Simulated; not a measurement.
# Ge2As: a trial structure relaxed

Where does Ge2As go from the start given, anti-anatase type (I4_1/amd, No. 141)?

Program: an electronic-structure code. Level of theory: DFT PBE, scalar-relativistic, plane waves, PAW. These are calculated values, not measurements.

## 1. The system as given

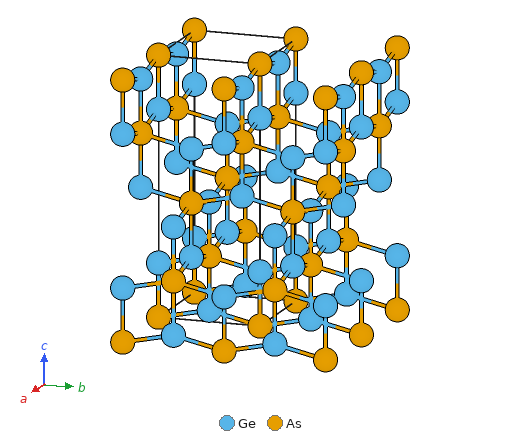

Start, viewed slightly off an axis; germanium blue, arsenic amber. 2×2×1 cells are drawn. Atoms on the faces are drawn again on the opposite ones. The cell drawn here is the conventional one.

Structure file:

```
Ge As
1.0
    -2.27000    2.27000    5.70588
     2.27000   -2.27000    5.70588
     2.27000    2.27000   -5.70588
Ge As
4 2
Cartesian
  0.0000 0.0000 2.3577
  0.0000 2.2700 5.2106
  0.0000 2.2700 0.4953
  0.0000 0.0000 9.0541
  0.0000 0.0000 0.0000
  0.0000 2.2700 2.8529
```

## 2. A first look at the start

input.yaml reads:

```yaml
crystal:
  lattice:
    - [-2.2699975327, 2.2699975327, 5.7058801919]
    - [2.2699975327, -2.2699975327, 5.7058801919]
    - [2.2699975327, 2.2699975327, -5.7058801919]
  atoms:
    - { symbol: Ge, position: [0.2066, 0.2066, 0.0] }
    - { symbol: Ge, position: [0.9566, 0.4566, 0.5] }
    - { symbol: Ge, position: [0.5434, 0.0434, 0.5] }
    - { symbol: Ge, position: [0.7934, 0.7934, 0.0] }
    - { symbol: As, position: [0.0, 0.0, 0.0] }
    - { symbol: As, position: [0.75, 0.25, 0.5] }
basis:
  ecutwfc: 420
kpoints:
  mp_grid: { grid: [6, 6, 6] }
hamiltonian:
  xc: pbe
scf:
  occupations: { method: gaussian, width: 0.1 }
  lower_state_search: "off"
output:
  forces: true
  stress: true
  eigenvalues: true
```

On the command line:

```console
$ dft run input.yaml --threads 1 --pin off --max-ram 2560MiB --backend cpu --events-out ev --progress --plain --runs-dir out
```

What it wrote, shortened:

```text
[...]
SCF converged after 7 iterations
Free energy (F): -26884.494744 eV
[...]
E sigma→0 (E₀):  -26884.486654 eV
Entropy (-TS):   -0.016180 eV (-2.697 meV/atom)
Fermi energy:    11.186114 eV
[...]
--- Forces (eV/Å), atoms counted from 1 ---
  atom   1  Ge     0.00000000    -0.00000000     1.49161567
  atom   2  Ge    -0.00000000     0.00000000     1.49161567
  atom   3  Ge     0.00000000    -0.00000000    -1.49161567
  atom   4  Ge     0.00000000     0.00000000    -1.49161567
  atom   5  As     0.00000000    -0.00000000     0.00000000
  atom   6  As    -0.00000000    -0.00000000     0.00000000
[...]
--- Stress (GPa, compression-positive) ---
       33.139339       0.000000       0.000000
        0.000000      33.139339       0.000000
        0.000000      -0.000000      30.287618
  P = ⅓ Tr σ = 32.1888 GPa (321.888 kbar)
--- Band table (eV; the first three rows and the last of 30) ---
[...]
```

Run time: 8.1 s. Hardware: 1 thread of Intel Xeon Platinum 8488C (Sapphire Rapids), shared host; peak memory 0.49 GiB.

The probe gives pressure 32.2 GPa, largest force 1.49 eV/Å, gap on this mesh none (metal). Stress or forces are large, so a loose relaxation on a coarse mesh comes first.

(Part 1 of 3 ends here.)
